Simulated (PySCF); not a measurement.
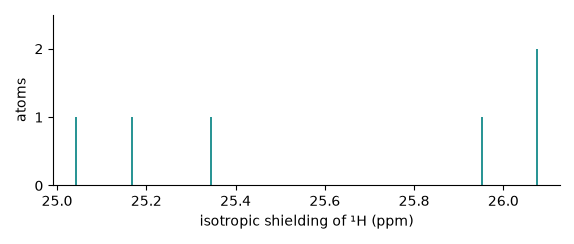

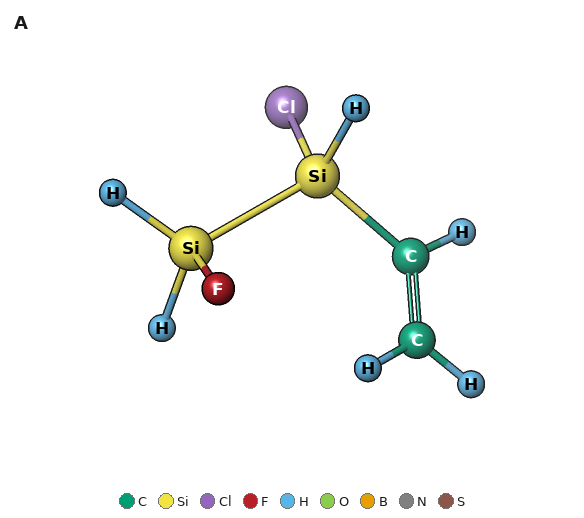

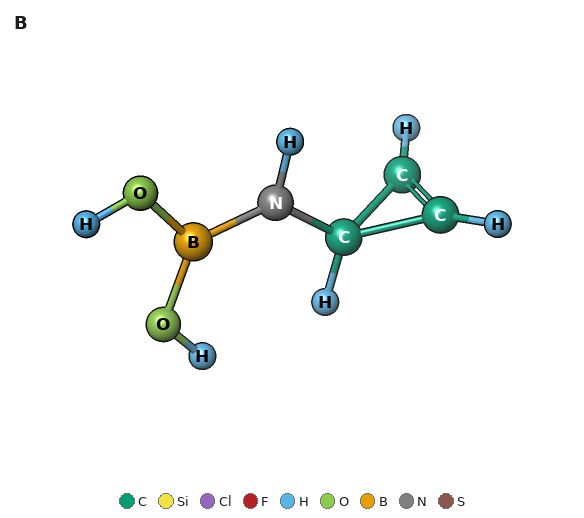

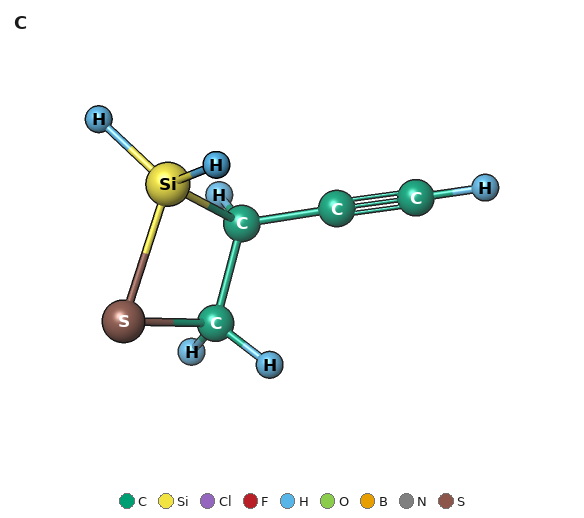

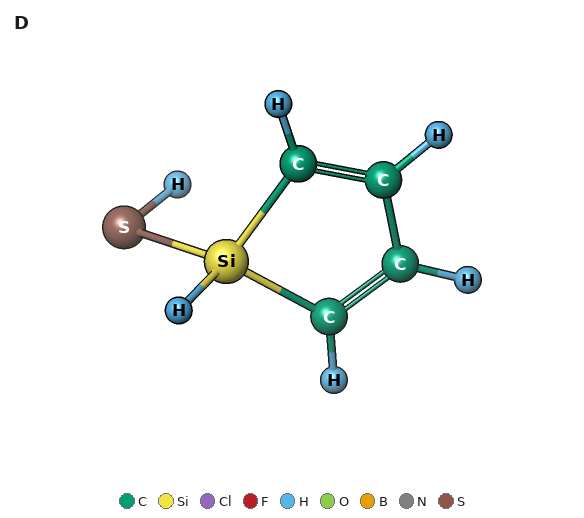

The sticks are computed shieldings of one of the molecules, for one fixed geometry (GFN2-xTB) with near-equal lines merged to their mean. Low shielding means a high chemical shift. Method: GIAO PBE0/pcSseg-1 NMR shielding, non-relativistic, gas phase (PySCF 2.14.0).

**Which molecule gives this pattern?**

A, `C=C[Si@@H](Cl)[SiH2]F`. Its 6 H atoms give lines at 25.04, 25.17, 25.34, 25.95, 26.07 (2 atoms) ppm.

The geometry is semi-empirical. Around B, Si such bond lengths and angles can be off by a tenth of an ångström or more and by several degrees, and values that hang on the shape move with them.

Time and hardware: 4 timed runs behind this (PBE0/pcSseg-1 NMR shielding; inputs of 12 to 13 atoms) needed 32 to 40 s of wall time each, on one thread of Arm Neoverse N1. The hosts were shared with other jobs.
